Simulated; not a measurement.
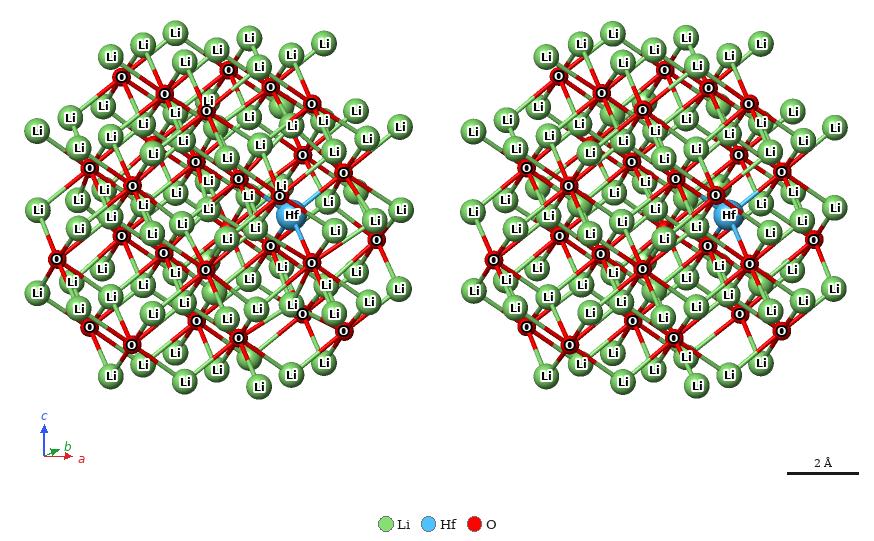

Two geometries of a defect cell of composition Li63HfO32 (cell charge +3), drawn at one scale. One is the start of a relaxation, the other its converged end. The picture is a ball-and-stick view of the atoms within 5.8 Å of the atom that moves most (axes of the cell of the calculation (origin shifted)), seen slightly off an axis.

Method: DFT, PBEsol, PAW, plane waves. Settings: plane-wave cutoff 420 eV; k-point mesh 1 × 1 × 1; mesh shifted by (0.25, 0.25, 0.25); no spin polarisation; atoms relaxed in a fixed cell; force threshold 0.03 eV/Å; at most 80 steps.

### Which of the two is the end point?

The left one is the relaxed one. The largest moves, 0.30 Å, are those of Li atoms. By element the largest moves are Li 0.30 Å, O 0.07 Å, Hf 0.03 Å. The cell doesn't change. Near-neighbour distances that change, for instance: Li–Li 2.316 → 2.012 Å, Hf–Li 2.271 → 2.568 Å, Li–Li 2.269 → 2.013 Å, Hf–Li 2.332 → 2.568 Å. Among the angles between lasting bonds that change: O–Li–O 107.3° → 123.7°, O–Li–O 111.1° → 95.1°, O–Li–O 108.1° → 123.7°. Over 4 geometry steps the energy falls by 4.302 eV per cell of the calculation. Largest force component: 3.5 eV/Å at the start, 0.011 eV/Å at the end. The run took 43 s on 7 threads of Arm Neoverse-V2, peak memory 1.7 GiB.

Limits of the set-up: the cell is charged, on a uniform background, and energies carry no finite-size correction.
